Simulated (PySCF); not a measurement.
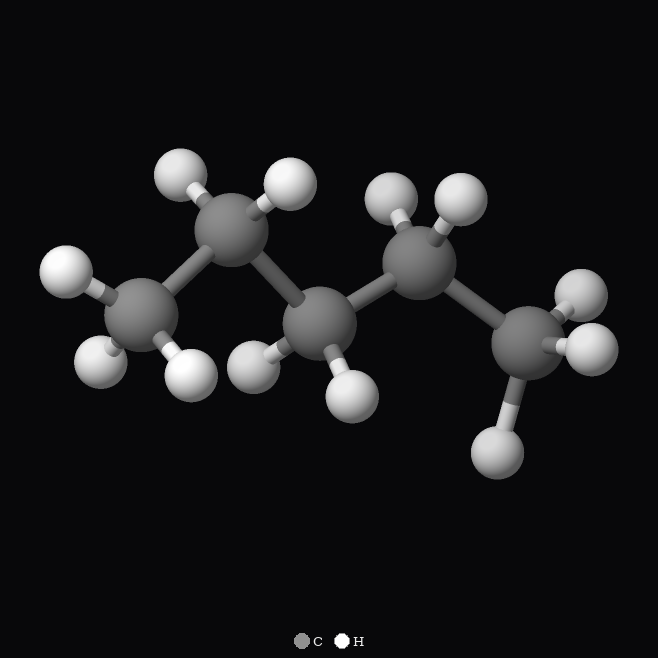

Geometry: a distorted geometry made from a computed GFN2-xTB structure, not a minimum. Method: CAM-B3LYP/def2-SVPD, gas phase (PySCF 2.14.0). Excitations: vertical, linear response.

What does the calculation give?

The species is C₅H₁₂ (`CCCCC`).
- dipole moment: 0.27 D
- HOMO energy (Kohn–Sham orbital): −9.50 eV
- LUMO energy (Kohn–Sham orbital): 1.39 eV
- HOMO–LUMO gap: 10.89 eV
- mean static polarisability: 69.0 bohr³
- lowest vertical singlet excitation: 7.83 eV
- its oscillator strength: 0.007
- brightest of the 5 lowest singlets: 8.59 eV
- its oscillator strength: 0.09

Run time: the TDDFT CAM-B3LYP/def2-SVPD run behind this (17 atoms in its input) took 28 s of wall time on one thread (processor not recorded).
